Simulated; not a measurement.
```yaml
crystal:
  lattice:
    - [0.00000, -2.57485, -2.57485]
    - [0.00000, 2.57485, -2.57485]
    - [5.14970, 0.00000, 0.00000]
  atoms:
    - { symbol: Mo, position: [0.00000, 0.00000, 0.00000] }
    - { symbol: Se, position: [0.00000, 0.00000, 0.50000] }
    - { symbol: Mo, position: [0.50000, 0.50000, 0.50000] }
    - { symbol: Se, position: [0.50000, 0.50000, 0.00000] }
```

Space group Fm-3m (the run itself found P4/mmm); started from the rock salt prototype, which need not be the ambient phase; computed pressure about 37 GPa in this cell; Hubbard U of 6 eV on Mo d only; spin-polarised.

Theory: DFT PBEsol+U, scalar-relativistic, plane waves, PAW.

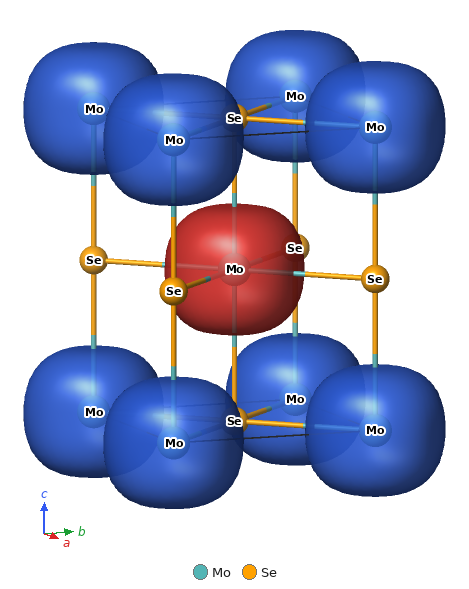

MoSe. Isosurfaces of the magnetisation density (up minus down) at +0.15 (blue) and −0.15 e/Å³ (red), seen slightly off an axis. Sticks mark near contacts.

Q: Which atoms carry the moments, and with what signs?

A: The largest spin moments sit on Mo: +2.8 μB and −2.8 μB in one cell of 4 atoms: antiferromagnetic in this solution, which needn't be the ground state, with some nearest magnetic neighbours parallel and some opposed. The cell of the calculation (4 atoms) carries 0.0 μB of net spin moment.

Timing: the PBEsol+U single point behind this (4 atoms in its input) needed 62 s of wall time on one thread of virtual AMD Turin (Zen 5), with a peak memory of 1 GiB. The command was `dft run input.yaml --threads 1 --pin off --max-ram 2560MiB --backend cpu --events-out ev --progress --plain --runs-dir out`. The host was shared with other jobs. The program was a development build.
